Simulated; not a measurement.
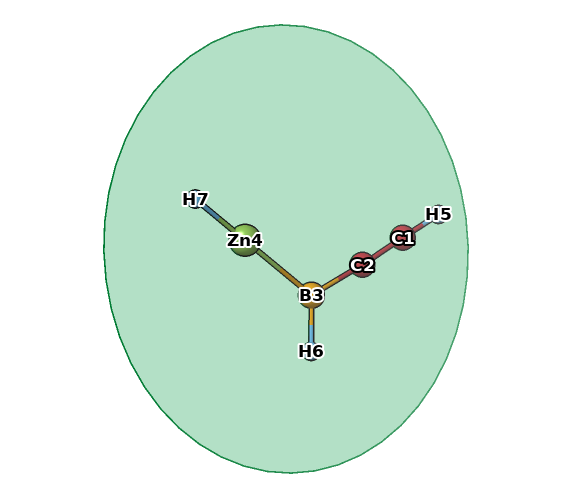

A disc through the centre of mass is drawn in. Atoms fade into the background with distance from the viewer. The computed structure is the end point of a PBE0-D4/def2-TZVP optimisation.

**Is the plane of the disc a mirror plane of the structure?**

Yes. The reflection leaves C1, C2, B3, Zn4, H5, H6, H7 in place. The point group is Cs.

Run time: the PBE0-D4/def2-TZVP relaxation behind this (7 atoms in its input) took 38 s of wall time on 2 threads of Arm Neoverse V2. The host was shared, so the time is rough. The program was a development build.
